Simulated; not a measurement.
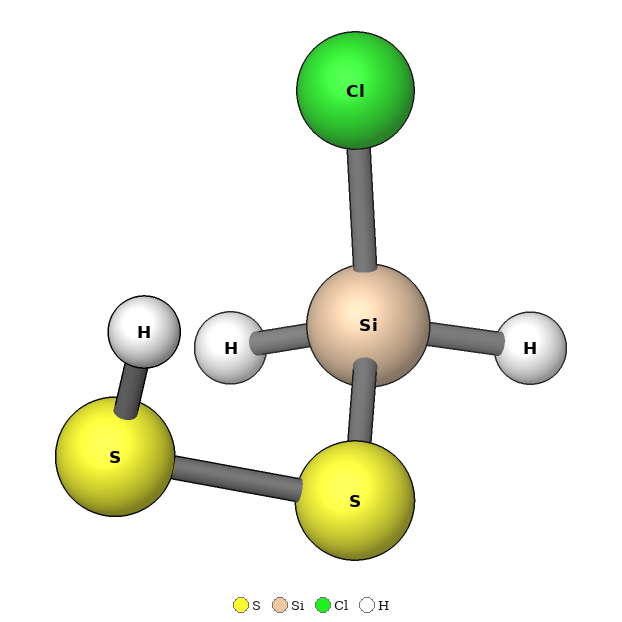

The picture shows the input geometry.

Input:

```yaml
crystal:
  periodic: [false, false, false]
  atoms:
    - {symbol: S, position_ang: [-1.613052, 1.240600, -0.793586]}
    - {symbol: S, position_ang: [0.202355, 0.512182, -1.454874]}
    - {symbol: Si, position_ang: [0.902096, -0.226395, 0.414513]}
    - {symbol: Cl, position_ang: [-0.214942, -1.823804, 1.056152]}
    - {symbol: H, position_ang: [-2.314811, 0.097315, -0.903462]}
    - {symbol: H, position_ang: [2.290214, -0.691046, 0.186174]}
    - {symbol: H, position_ang: [0.809240, 0.823048, 1.449284]}
basis:
  gaussian: {orbitals: "6-31G*"}
hamiltonian: {xc: {name: PBE}, dispersion: d3bj}
md: {timestep: 2 fs, n_steps: 30, ensemble: nve, temperature: 300, initial_velocities: maxwell_boltzmann, seed: 252}
```

Command:

```sh
dft run in.yaml --threads 2 --pin off --events-out ev --progress --plain --max-ram 4352MiB
```

Output (its end):

```
mean field -42101.02374967 eV, -1547.1840857016 hartree, gradient 8.3e-6 eV, S^2 0.000000; 1 other end points of the search recorded, 0 dependent functions left out
the calculation of the forces begins
reference -42101.02378485 eV, -1547.1840869944 hartree; 33, 33 occupied and 49, 49 virtual orbitals, 989 factors
md step    30: t =    60.00 fs  T =   242.7 K  F+E_penalty+E_count = -42101.25218107 eV  E_kin = 0.156871 eV  conserved = -42101.09530999 eV  (26 SCF iters, 3 dispersion substeps)
Total energy: -42101.25221624 eV, -1547.1924816933 hartree
Atom 0 at    -1.629147     1.412439    -0.910157 Å, force    -1.053185    -0.029406     0.207884 eV/Å
Atom 1 at     0.121469     0.474304    -1.429753 Å, force     0.901278    -0.376603    -0.292873 eV/Å
Atom 2 at     0.879671    -0.234548     0.472905 Å, force    -0.096595    -0.763189    -1.091553 eV/Å
Atom 3 at    -0.100923    -1.947731     1.096289 Å, force    -0.100563    -0.125154     0.151470 eV/Å
Atom 4 at    -2.502147     0.344929    -1.069104 Å, force     0.299510     0.383582     0.082865 eV/Å
Atom 5 at     2.298698    -0.590142     0.235985 Å, force     0.228263    -0.015918    -0.061763 eV/Å
Atom 6 at     0.687540     0.799317     1.435202 Å, force    -0.178708     0.926688     1.003969 eV/Å
Dipole moment:     0.035886     0.038892     0.103430 e Å
```

The calculation finished and met its thresholds.

The run behind this (7 atoms in its input) took 22 s on 2 threads of Intel Xeon 6975P-C. The host was shared with other jobs. The program was a development build.
